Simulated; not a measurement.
# Cs2Hg2S3: from a guess to a relaxed structure

Aim: relax a trial structure of Cs2Hg2S3 and see where it ends.

Computed with an electronic-structure code (DFT PBE, scalar-relativistic, plane waves, PAW, unless a step's input says otherwise).

## 1. The structure to begin with

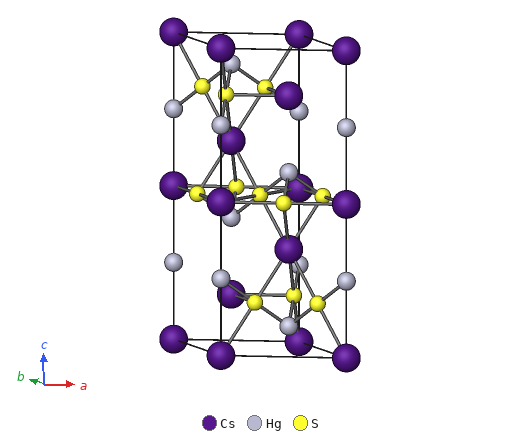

The starting structure, seen slightly off an axis (caesium purple, mercury light grey, sulfur yellow). Atoms on the faces are drawn again on the opposite ones. The cell drawn here is the conventional one.

Coordinates:

```cif
data_structure
_symmetry_space_group_name_H-M 'R-3m:H'
_symmetry_Int_Tables_number 166
_cell_length_a 7.5223
_cell_length_b 7.5223
_cell_length_c 18.4258
_cell_angle_alpha 90.000
_cell_angle_beta 90.000
_cell_angle_gamma 120.000
_cell_volume 902.94
loop_
_atom_site_label
_atom_site_type_symbol
_atom_site_symmetry_multiplicity
_atom_site_Wyckoff_symbol
_atom_site_fract_x
_atom_site_fract_y
_atom_site_fract_z
_atom_site_occupancy
Cs1 Cs 3 a 0.00000 0.00000 0.00000 1
Cs2 Cs 3 b 0.66667 0.33333 0.83333 1
Hg1 Hg 6 c 0.00000 0.00000 0.75000 1
S1 S 9 d 0.16667 0.83333 0.83333 1
```

Recipe of the guess: ordered vacancies on the anion sites of perovskite (R-3m, No. 166). Lengths come from tabulated atomic sizes and are only a guess.

## 2. The guess as it stands, on a coarse mesh

Contents of input.yaml:

```yaml
crystal:
  lattice:
    - [3.76115049, 2.17150125, 6.14193303]
    - [-3.76115049, 2.17150125, 6.14193303]
    - [0.0, -4.34300249, 6.14193303]
  atoms:
    - { symbol: Cs, position: [0.0, 0.0, 0.0] }
    - { symbol: Cs, position: [0.5, 0.5, 0.5] }
    - { symbol: Hg, position: [0.75, 0.75, 0.75] }
    - { symbol: Hg, position: [0.25, 0.25, 0.25] }
    - { symbol: S, position: [0.0, 0.5, 0.0] }
    - { symbol: S, position: [0.0, 0.0, 0.5] }
    - { symbol: S, position: [0.5, 0.0, 0.0] }
basis:
  ecutwfc: 420
kpoints:
  mp_grid: { grid: [4, 4, 4] }
hamiltonian:
  xc: pbe
scf:
  occupations: { method: gaussian, width: 0.1 }
  lower_state_search: "off"
output:
  forces: true
  stress: true
  eigenvalues: true
```

On the command line:

```bash
$ dft run input.yaml --threads 1 --pin off --max-ram 2560MiB --backend cpu --events-out ev --progress --plain --runs-dir out
```

Log (excerpt; [...] marks lines left out):

```text
Warning: RAYON_NUM_THREADS=1 ignored (pool sized by the plan → 1); use --threads N
[...]
Pseudopotentials: kind: paw
Pseudopotential: Cs, paw, valence charge 9, recommended cutoff 420 eV (normal), Cs.paw
Pseudopotential: Hg, paw, valence charge 20, recommended cutoff 420 eV (normal), Hg.paw
Pseudopotential: S, paw, valence charge 6, recommended cutoff 420 eV (normal), S.paw
Functional definition: PBE
[...]
Crystal: 7 atoms, lattice volume = 300.980 Å³
Basis set: ecut = 420 eV, 5961 PW (Γ), exchange–correlation on 108×108×108 points (8 copies of the dense FFT grid, shifted against one another)
Bands: 46, of which v1, the nominal top of the filled ones, is band 38 counted from 1 (37 counted from 0)
[...]
Free energy (F): -41676.108228 eV
[...]
E sigma→0 (E₀):  -41676.085392 eV
Entropy (-TS):   -0.045672 eV (-6.525 meV/atom)
Fermi energy:    3.556101 eV
[...]
--- Forces (eV/Å), atoms counted from 1 ---
  atom   1  Cs     0.00000000    -0.00000000    -0.00000000
  atom   2  Cs    -0.00000000     0.00000000    -0.00000000
  atom   3  Hg     0.00000000     0.00000000     0.93258721
  atom   4  Hg    -0.00000000    -0.00000000    -0.93258721
  atom   5  S      0.00000000    -0.00000000    -0.00000000
  atom   6  S     -0.00000000    -0.00000000    -0.00000000
  atom   7  S      0.00000000     0.00000000     0.00000000
[...]
--- Stress (GPa, compression-positive) ---
       -0.435385       0.000000       0.000000
        0.000000      -0.435385      -0.000000
       -0.000000      -0.000000      -2.453280
  P = ⅓ Tr σ = -1.1080 GPa (-11.080 kbar)
--- Band table (eV; the first three rows and the last of 13) ---
[...]
```

Wall time 25 s (1 thread of Arm Neoverse N1, shared host); peak memory 0.57 GiB.

Read-out: pressure -1.1 GPa, largest force 0.93 eV/Å, gap on this mesh none (metal). A guess like this is first relaxed loosely on the coarse mesh.

(Continued in part 2 of 3.)
